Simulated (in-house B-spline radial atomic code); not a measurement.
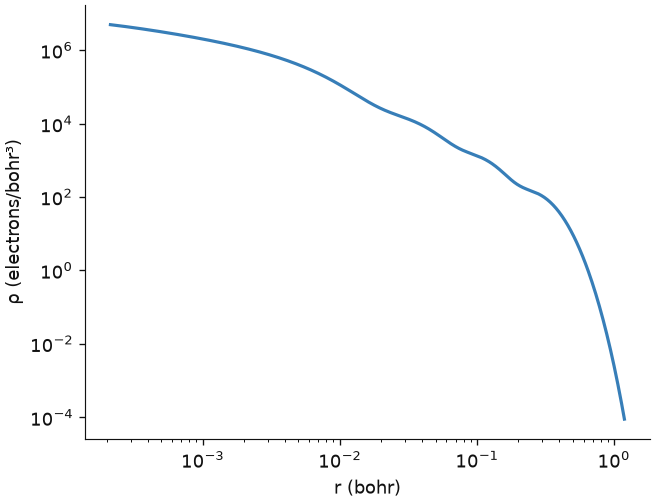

Pu³⁵⁺ (Z = 94, 59 electrons) in the configuration [Kr] 4d10 4f13 (open shells shared over both j by 2j + 1). All numbers are computed, not measured: Dirac-Hartree-Fock, average of configuration, Fermi nucleus, basis-set limit (an in-house B-spline radial code).

The plot shows the electron density ρ(r) on a logarithmic scale.

Describe it and give its main numbers.

Answer. The density falls from 5.0×10⁶ electrons/bohr³ at the inner end (r = 0.00021 bohr) to 0.001 at r = 1.05 bohr, a common measure of the size of an atom or ion. The steps in the slope mark the shells; the radial density has its minima at 0.018, 0.073 and 0.21 bohr.

A run of the calculation behind this needed 1 s of wall time on one thread (processor not recorded).
